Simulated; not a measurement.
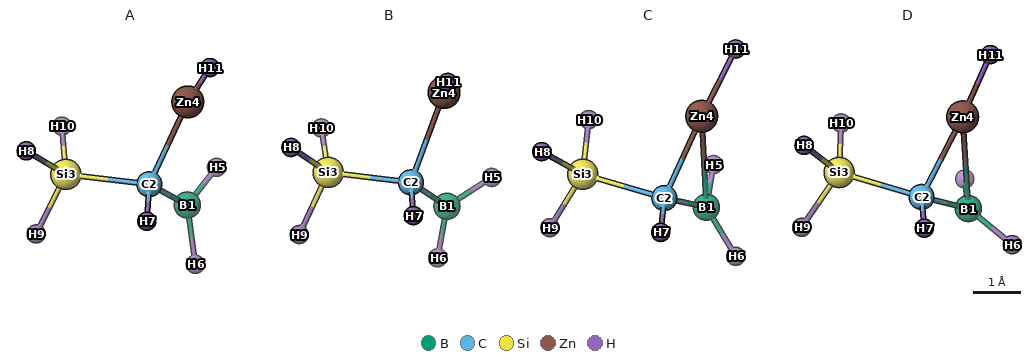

4 geometries from one relaxation of CH7BSiZn (coarse preliminary run), in shuffled order. The picture is a ball-and-stick view, seen from a free direction.

The start comes from a force field.

The calculation used an electronic-structure code, RKS PBE-D4/def2-SVP. (force threshold 0.03 eV/Å; at most 200 steps)

Q: Order the frames from highest to lowest energy.

A: B, A, C, D. They are steps 0, 4, 9, 15, at +212.842 eV, +7.694 eV, +0.210 eV relative to the last. After 15 geometry steps the energy has fallen by 212.842 eV. Largest force component: 1300 eV/Å at the start, 0.016 eV/Å at the end. The largest move after the best rigid fit is that of H6, 1.41 Å. Largest moves by element: H 1.41 Å, Zn 0.52 Å, C 0.36 Å, Si 0.16 Å, B 0.10 Å. Some distances before and after: Zn4–H11 0.330 → 1.542 Å, B1–Zn4 3.001 → 2.566 Å, C2–Zn4 2.111 → 1.994 Å, Si3–H8 1.456 → 1.510 Å. Among the angles between lasting bonds that change: C2–Zn4–H11 148.2° → 175.1°, B1–C2–Zn4 109.4° → 92.8°, B1–C2–Si3 108.2° → 118.6°. Among other motions, torsion angles change about B1–C2 by about 80°.

Timing: the run behind this (11 atoms in its input) took 21 s on 4 threads of Arm Neoverse V2. Launch command: `dft run in.yaml --threads 4 --pin off --events-out ev --progress --plain --max-ram 10444MiB`. The host was shared, so the time is rough. The program was a development build.
